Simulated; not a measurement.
## Run report: S, geometry relaxation

System: S (1 atom in the cell).
Method: DFT, PBE, PAW with the program's default frozen-core files, scalar-relativistic, no spin polarisation.

The structure was built on a prototype by a generator; it need not be a known phase. It belongs to a series of runs on one base structure; here: cell relaxed at zero pressure. Figures and captions count atoms from 1; the log counts them from 0 in places.

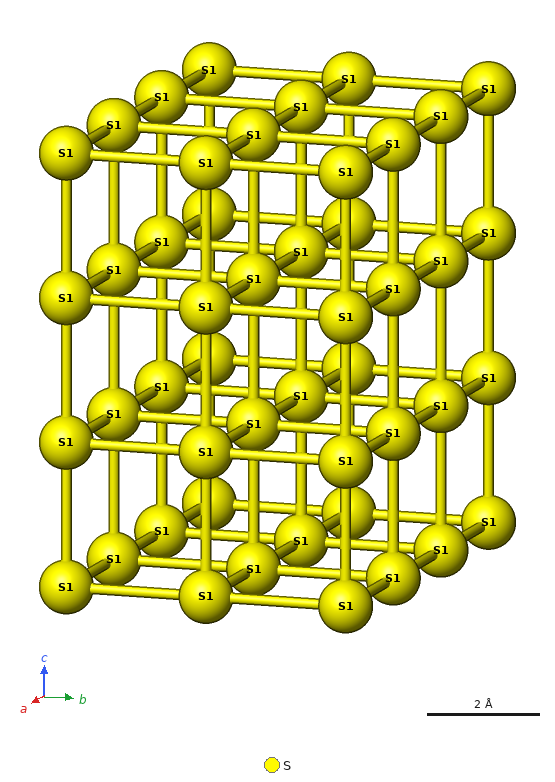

Fig. 1: The structure as given in the input (ball-and-stick view of the cell of the calculation, repeated 3 × 2 × 3, seen slightly off an axis; atoms are numbered from 1 in the order of the input). Near neighbours in the crystal (not all of them lie inside the picture): S has 6 S at 2.64 Å.

Input file:
```yaml
crystal:
  lattice:
    - [2.6380978033, 0.0, 0.0]
    - [0.0, 2.6380978033, 0.0]
    - [0.0, 0.0, 2.6380978033]
  atoms:
    - { symbol: S, position: [0.0, 0.0, 0.0] }
kpoints:
  mp_grid: { grid: [14, 14, 14] }
scf:
  occupations: { method: fermi_dirac, width: 0.1 }
hamiltonian:
  xc: pbe
  pseudopotentials: { kind: paw }
output:
  forces: true
  stress: true
relax:
  f_tol: 0.005
  max_steps: 40
  cell: {}
```

Hardware: 1 thread of Arm Neoverse V2, 24 GiB of memory available, shared host.

Launch command:
```bash
dft run input.yaml --threads 1 --pin off --max-ram 2048MiB --backend cpu --events-out ev --progress --plain --runs-dir out
```

The program's output:
```
Engine: dft, aarch64-unknown-linux-gnu
Pseudopotentials: kind: paw
Pseudopotential: S, paw, valence charge 6, recommended cutoff 420 eV (normal), S.paw
Functional definition: PBE
  parameter kappa = 0.804
  parameter beta = 0.06672455060314922
  exchange = pbe_x(kappa = kappa, mu = beta*pi^2/3)
  correlation = pbe_c(beta = beta)
Crystal: 1 atoms, lattice volume = 18.360 Å³
Basis set: ecut = 420 eV, 365 PW (Γ), exchange–correlation on 36×36×36 points (8 copies of the dense FFT grid, shifted against one another)
Bands: 7, of which v1, the nominal top of the filled ones, is band 3 counted from 1 (2 counted from 0)
Symmetry: 48 space group operations
Space group: Pm-3m (ITA 221), of the structure as read, at distance tolerance 2.6e-5 Å
k-points: 120 of 2744
Non-local potential: S, projectors of the file, l = 0: 2, l = 1: 2, l = 2: 2
PAW form: soft (Blöchl's): semilocal exchange-correlation on the pseudo side does not see the compensation charge
PAW one-centre angular grid: S, 110 points (default); XC on 64 Gauss nodes
Initial density: superposition of atomic densities (neutral atoms: chi_scale 0, normalization atom), corrected by the library's trained network
Initial wavefunctions: pseudopotential atomic-orbital guess
Functional: x = pbe(κ = 0.804, μ = 0.2195149727645171), c = pbe(β = 0.06672455060314922)
SCF iter   1: F=—  HF=-901.454069 eV  |F-HF|=—  |Δ(HF+E_count)|=         —  Δρ=1.25e-3  dr2=1.20e-4  ethr=1.77e-3  ⟨swp⟩=6.6  Hψ=7525  notcnv=0
preconditioner: auto → none  [metal: Δε(μ)=0.123 eV  Ē_g=14.893 eV  σ=0.100 eV  W_gap=0.29  n_scr=0 (ndim 8)  ℏωp=21.2 eV  f_vac=0.000  D(μ)=0.49/eV (n_scr^D=0)]
SCF iter   2: F=—  HF=-901.454526 eV  |F-HF|=—  |Δ(HF+E_count)|=   4.56e-4  Δρ=7.07e-4  dr2=3.27e-5  ethr=1.99e-6  ⟨swp⟩=2.5  Hψ=2195  notcnv=0
SCF iter   3: F=—  HF=-901.454659 eV  |F-HF|=—  |Δ(HF+E_count)|=   1.33e-4  Δρ=2.82e-4  dr2=4.39e-6  ethr=5.46e-7  ⟨swp⟩=2.5  Hψ=1195  notcnv=0
SCF iter   4: F=—  HF=-901.454676 eV  |F-HF|=—  |Δ(HF+E_count)|=   1.71e-5  Δρ=3.43e-5  dr2=2.21e-7  ethr=7.32e-8  ⟨swp⟩=2.1  Hψ=1178  notcnv=0
iter 5 did not close the SCF: its close was put off for the readings that it lacked (scf_convergence_deferred on its scf_iter line)
SCF iter   5: F=-901.454676 eV  HF=-901.454676 eV  |F-HF|=2.25e-9  |Δ(HF+E_count)|=   2.26e-8  Δρ=4.90e-6  dr2=4.71e-9  ethr=3.68e-9  ⟨swp⟩=2.5  Hψ=1189  notcnv=0
SCF iter   6: F=-901.454676 eV  HF=-901.454676 eV  |F-HF|=3.29e-11  |Δ(HF+E_count)|=  9.01e-10  Δρ=5.33e-7  dr2=6.19e-11  ethr=7.85e-11  ⟨swp⟩=1.1  Hψ=2423  notcnv=0
SCF 1 converged in 6 iterations: F = -901.454676 eV  dr2 = 6.19e-11
  greatest PAW one-centre occupation: 0.890 electrons in one spin orbital (limit 2), on the S atom at site 0 (counted from 0), in its partial waves of l = 0
relax step   1: F+E_penalty+E_count = -901.45467603 eV  Δ(F+E_penalty+E_count) = +0.000e0 eV  max|allowed force component| = 0.000e0 eV/Å  Δτ_max = 0.0000 Å  P = -4.720 GPa  Ω = 18.360 Å³  (6 SCF iters, dr2 threshold 1.00e-7 eV, accepted)
Crystal: 1 atoms, lattice volume = 17.316 Å³
Basis set: ecut = 420 eV, 341 PW (Γ), exchange–correlation on 36×36×36 points (8 copies of the dense FFT grid, shifted against one another)
Initial density: handed on by an earlier stage of this run
Initial wavefunctions: those handed on with the density
iter 1 solved again at ethr=1.42e-5 eV; its pass at ethr=3.10e-3 eV (dr2=8.49e-4 eV) is discarded
SCF iter   1: F=—  HF=-901.472443 eV  |F-HF|=—  |Δ(HF+E_count)|=         —  Δρ=2.04e-3  dr2=8.69e-4  ethr=1.42e-5  ⟨swp⟩=1.1  Hψ=8089  notcnv=0
preconditioner: auto → none  [metal: Δε(μ)=0.049 eV  Ē_g=15.209 eV  σ=0.100 eV  W_gap=0.12  n_scr=0 (ndim 8)  ℏωp=21.9 eV  f_vac=0.000  D(μ)=0.47/eV (n_scr^D=0)]
SCF iter   2: F=—  HF=-901.472318 eV  |F-HF|=—  |Δ(HF+E_count)|=   1.24e-4  Δρ=8.77e-4  dr2=1.39e-4  ethr=1.42e-5  ⟨swp⟩=1.8  Hψ=1065  notcnv=0
SCF iter   3: F=—  HF=-901.472331 eV  |F-HF|=—  |Δ(HF+E_count)|=   1.27e-5  Δρ=1.39e-4  dr2=2.40e-6  ethr=2.32e-6  ⟨swp⟩=2.0  Hψ=1189  notcnv=0
SCF iter   4: F=—  HF=-901.472447 eV  |F-HF|=—  |Δ(HF+E_count)|=   1.16e-4  Δρ=7.04e-6  dr2=3.10e-9  ethr=1.67e-9  ⟨swp⟩=3.1  Hψ=2957  notcnv=0
SCF iter   5: F=-901.472447 eV  HF=-901.472447 eV  |F-HF|=2.61e-10  |Δ(HF+E_count)|=   7.54e-9  Δρ=1.04e-6  dr2=9.46e-11  ethr=5.16e-11  ⟨swp⟩=1.3  Hψ=2435  notcnv=0
SCF 2 converged in 5 iterations: F = -901.472447 eV  dr2 = 9.46e-11
  greatest PAW one-centre occupation: 0.891 electrons in one spin orbital (limit 2), on the S atom at site 0 (counted from 0), in its partial waves of l = 0
relax step   2: F+E_penalty+E_count = -901.47244654 eV  Δ(F+E_penalty+E_count) = -1.777e-2 eV  max|allowed force component| = 0.000e0 eV/Å  Δτ_max = 0.0000 Å  P = -0.499 GPa  Ω = 17.316 Å³  energy of the carried Pulay correction = +3.719e-5 eV  (5 SCF iters, dr2 threshold 1.00e-7 eV, accepted)
Crystal: 1 atoms, lattice volume = 17.200 Å³
iter 1 solved again at ethr=2.34e-7 eV; its pass at ethr=3.10e-3 eV (dr2=1.40e-5 eV) is discarded
SCF iter   1: F=—  HF=-901.472497 eV  |F-HF|=—  |Δ(HF+E_count)|=         —  Δρ=2.52e-4  dr2=1.32e-5  ethr=2.34e-7  ⟨swp⟩=2.3  Hψ=7754  notcnv=0
preconditioner: auto → none  [metal: Δε(μ)=0.054 eV  Ē_g=15.243 eV  σ=0.100 eV  W_gap=0.13  n_scr=0 (ndim 8)  ℏωp=21.9 eV  f_vac=0.000  D(μ)=0.46/eV (n_scr^D=0)]
SCF iter   2: F=—  HF=-901.472612 eV  |F-HF|=—  |Δ(HF+E_count)|=   1.15e-4  Δρ=1.09e-4  dr2=2.14e-6  ethr=2.19e-7  ⟨swp⟩=1.9  Hψ=1072  notcnv=0
SCF iter   3: F=-901.472612 eV  HF=-901.472612 eV  |F-HF|=1.83e-8  |Δ(HF+E_count)|=   2.31e-7  Δρ=1.71e-5  dr2=3.59e-8  ethr=1.67e-9  ⟨swp⟩=2.6  Hψ=2850  notcnv=0
SCF 3 converged in 3 iterations: F = -901.472612 eV  dr2 = 3.59e-8
relax step   3: F+E_penalty+E_count = -901.47261195 eV  Δ(F+E_penalty+E_count) = -1.654e-4 eV  max|allowed force component| = 0.000e0 eV/Å  Δτ_max = 0.0000 Å  P = +0.056 GPa  Ω = 17.200 Å³  energy of the carried Pulay correction = +4.144e-5 eV  (3 SCF iters, dr2 threshold 1.00e-7 eV, accepted)
Crystal: 1 atoms, lattice volume = 17.212 Å³
iter 1 solved again at ethr=1.59e-9 eV; its pass at ethr=3.10e-3 eV (dr2=9.53e-8 eV) is discarded
SCF iter   1: F=—  HF=-901.472497 eV  |F-HF|=—  |Δ(HF+E_count)|=         —  Δρ=2.14e-5  dr2=8.55e-8  ethr=1.59e-9  ⟨swp⟩=2.0  Hψ=7762  notcnv=0
preconditioner: auto → none  [metal: Δε(μ)=0.054 eV  Ē_g=15.239 eV  σ=0.100 eV  W_gap=0.13  n_scr=0 (ndim 8)  ℏωp=21.9 eV  f_vac=0.000  D(μ)=0.46/eV (n_scr^D=0)]
SCF iter   2: F=—  HF=-901.472614 eV  |F-HF|=—  |Δ(HF+E_count)|=   1.16e-4  Δρ=7.05e-6  dr2=8.42e-9  ethr=1.43e-9  ⟨swp⟩=2.0  Hψ=1198  notcnv=0
SCF iter   3: F=-901.472613 eV  HF=-901.472613 eV  |F-HF|=1.91e-11  |Δ(HF+E_count)|=   2.99e-9  Δρ=7.27e-7  dr2=3.63e-11  ethr=1.30e-10  ⟨swp⟩=4.0  Hψ=2256  notcnv=0
SCF 4 converged in 3 iterations: F = -901.472613 eV  dr2 = 3.63e-11
relax step   4: F+E_penalty+E_count = -901.47261350 eV  Δ(F+E_penalty+E_count) = -1.546e-6 eV  max|allowed force component| = 0.000e0 eV/Å  Δτ_max = 0.0000 Å  P = -0.001 GPa  Ω = 17.212 Å³  energy of the carried Pulay correction = +4.101e-5 eV  (3 SCF iters, dr2 threshold 7.82e-9 eV, accepted)
Initial wavefunctions: pseudopotential atomic-orbital guess (no wavefunctions were taken with the density)
iter 1 solved again at ethr=6.33e-7 eV; its pass at ethr=3.10e-3 eV (dr2=3.80e-5 eV) is discarded
SCF iter   1: F=—  HF=-901.472454 eV  |F-HF|=—  |Δ(HF+E_count)|=         —  Δρ=1.56e-5  dr2=3.42e-9  ethr=6.33e-7  ⟨swp⟩=2.5  Hψ=9807  notcnv=0
eigensolver tolerance schedule: the retry pair's looser diagonalisation over-reported the residual by 11104.94 of it (diagonalisation noise at an unbounded share of the residual, at the tolerance the schedule requests for it); recorded, not acted on — ethr = c·dr2/N_el stays at c = 1.0e-1
SCF iter   2: F=—  HF=-901.472571 eV  |F-HF|=—  |Δ(HF+E_count)|=   1.17e-4  Δρ=8.00e-6  dr2=9.09e-10  ethr=5.70e-11  ⟨swp⟩=2.7  Hψ=1351  notcnv=0
SCF iter   3: F=—  HF=-901.472571 eV  |F-HF|=—  |Δ(HF+E_count)|=   9.15e-9  Δρ=7.80e-7  dr2=3.17e-11  ethr=1.52e-11  ⟨swp⟩=2.0  Hψ=1197  notcnv=0
SCF iter   4: F=-901.472571 eV  HF=-901.472571 eV  |F-HF|=2.16e-12  |Δ(HF+E_count)|=  4.22e-11  Δρ=3.06e-7  dr2=4.37e-12  ethr=1.00e-12  ⟨swp⟩=5.0  Hψ=2633  notcnv=0
SCF 5 converged in 4 iterations: F = -901.472571 eV  dr2 = 4.37e-12
relax step   5: F+E_penalty+E_count = -901.47257124 eV  Δ(F+E_penalty+E_count) = +4.226e-5 eV  max|allowed force component| = 0.000e0 eV/Å  Δτ_max = 0.0000 Å  P = -0.000 GPa  Ω = 17.212 Å³  stress off target by 2.97e-4 GPa  SCF on the basis re-selected at this cell (its energy is not comparable with the rows above)  (4 SCF iters)
```

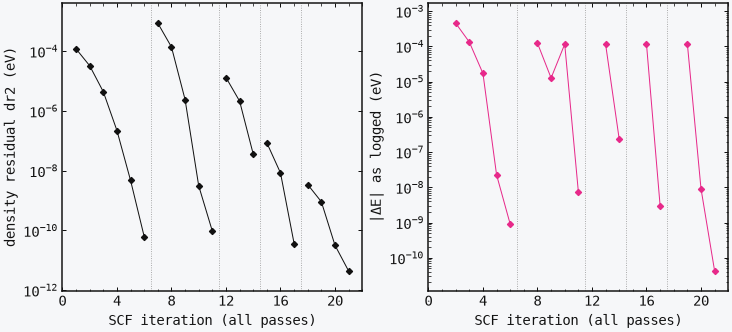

Fig. 2: Convergence of the self-consistent field: density residual dr2 and size of the energy change against the SCF iteration. The dotted lines part the SCF passes of the relaxation: geometry steps, rejected trials and re-solves on a re-selected basis. The 5 passes take 3 to 6 iterations each, 21 in all.

```
basis re-selected at this cell: Δ(F+E_penalty+E_count) = +4.226e-5 eV, ΔP = +0.001 GPa vs the last step (what re-selecting the basis moved, of the pressure what is left beyond the Pulay correction that the steps carried, after the strain that the cell walked since its last selection, with what the two solves' SCF thresholds leave and, on support functions, any second-order correction that the steps lacked; it is no measure of the basis error at this ecutwfc). This SCF's stress stands 2.97e-4 GPa from its target on what of the cell is left free (relax.cell.stress_tol is 5.00e-2 GPa) and its largest allowed force component is 0.00e0 eV/Å (relax.f_tol is 5.00e-3 eV/Å): within both
SCF converged after 4 iterations
Free energy (F): -901.472571 eV
Harris-Foulkes:  -901.472571 eV  (|F-HF|=2.16e-12)
Internal energy: -901.457386 eV  (E = F + TS)
E sigma→0 (E₀):  -901.464979 eV
Entropy (-TS):   -0.015185 eV (-15.185 meV/atom)
Fermi energy:    8.396803 eV
--- Per-component energies (eV) ---
  E_band       = 8.546971
  E_kinetic    = 104.122964
  E_local      = -74.097835  (includes V_loc(G=0)·N_el)
  E_nonlocal   = 29.528235
  E_hartree    = 20.030270
  E_xc         = -96.105274
  E_vxc        = -86.176720  (∫ρ·V_xc dr)
  E_paw        = -600.104012  (= ΣΔE_a)
  E_vpaw       = -4.890206  (= ΣTr[D̂ρ^β])
  E_aug_tail   = 0.000002  (compensation charges beyond the density's cutoff)
  E_ewald      = -284.831736
  E_smearing   = -0.015185  (= −TS)
  E_closure    = 0.000000  (closes the sum)
  Σ components = -901.472571   (vs F -901.472571, Δ=0.00e0)
--- Forces (eV/Å), atoms counted from 1 ---
  atom   1  S     -0.00000000     0.00000000    -0.00000000
  max |Σ_I F_I| component: 1.86e-33 eV/Å
--- Stress (GPa, compression-positive) ---
       -0.000297      -0.000000       0.000000
       -0.000000      -0.000297      -0.000000
        0.000000      -0.000000      -0.000297
  P = ⅓ Tr σ = -0.0003 GPa (-0.003 kbar)
--- Relaxed structure (4 steps of the walk, 4 accepted, 1 SCFs on fresh bases) ---
  F+E_penalty+E_count = -901.47257124 eV   max|allowed force component| = 0.000e0 eV/Å   (the final SCF, on the basis selected at the relaxed cell)
  cell:  # Å, volume = 17.2116 Å³
    - [2.5819082237312756, -1.4444474582904267e-34, -1.0271626370065257e-33]
    - [-1.4444474582904267e-34, 2.5819082237312756, 0.0]
    - [-1.0271626370065257e-33, 0.0, 2.5819082237312756]
  atoms:
    - { symbol: S, position: [0.0, 0.0, 0.0] }
```

Trajectory as extended XYZ (Å, eV, eV/Å), 5 frames, from step=1 to step=5:
```
1
Lattice="2.6381 0.0000 0.0000 0.0000 2.6381 0.0000 0.0000 0.0000 2.6381" Properties=species:S:1:pos:R:3:forces:R:3 step=1 energy=-901.45468 pressure_GPa=-4.72
S     0.0000    0.0000    0.0000    0.0000   0.0000   0.0000
1
Lattice="2.5871 0.0000 0.0000 0.0000 2.5871 0.0000 0.0000 0.0000 2.5871" Properties=species:S:1:pos:R:3:forces:R:3 step=2 energy=-901.47245 pressure_GPa=-0.50
S     0.0000    0.0000    0.0000    0.0000   0.0000   0.0000
1
Lattice="2.5813 0.0000 0.0000 0.0000 2.5813 0.0000 0.0000 0.0000 2.5813" Properties=species:S:1:pos:R:3:forces:R:3 step=3 energy=-901.47261 pressure_GPa=0.06
S     0.0000    0.0000    0.0000    0.0000   0.0000   0.0000
1
Lattice="2.5819 0.0000 0.0000 0.0000 2.5819 0.0000 0.0000 0.0000 2.5819" Properties=species:S:1:pos:R:3:forces:R:3 step=4 energy=-901.47261 pressure_GPa=-0.00
S     0.0000    0.0000    0.0000    0.0000   0.0000   0.0000
1
Lattice="2.5819 0.0000 0.0000 0.0000 2.5819 0.0000 0.0000 0.0000 2.5819" Properties=species:S:1:pos:R:3:forces:R:3 step=5 energy=-901.47257 pressure_GPa=-0.00
S     0.0000    0.0000    0.0000    0.0000   0.0000   0.0000
```

Summary:

| quantity | value |
| --- | --- |
| outcome | converged |
| space group (tolerance 0.01 Å) | Pm-3m (221) |
| electrons treated | 6 |
| free energy | −901.4726 eV |
| Fermi energy | 8.397 eV |
| pressure | 0.00 GPa |
| final volume | 17.21 Å³ |
| largest force (length of the vector) at the end | under 0.001 eV/Å |
| final cell | a = 2.582 Å, b = 2.582 Å, c = 2.582 Å, α = 90.00°, β = 90.00°, γ = 90.00° |
| wall time | 4 s |
| peak memory | 0.27 GiB |
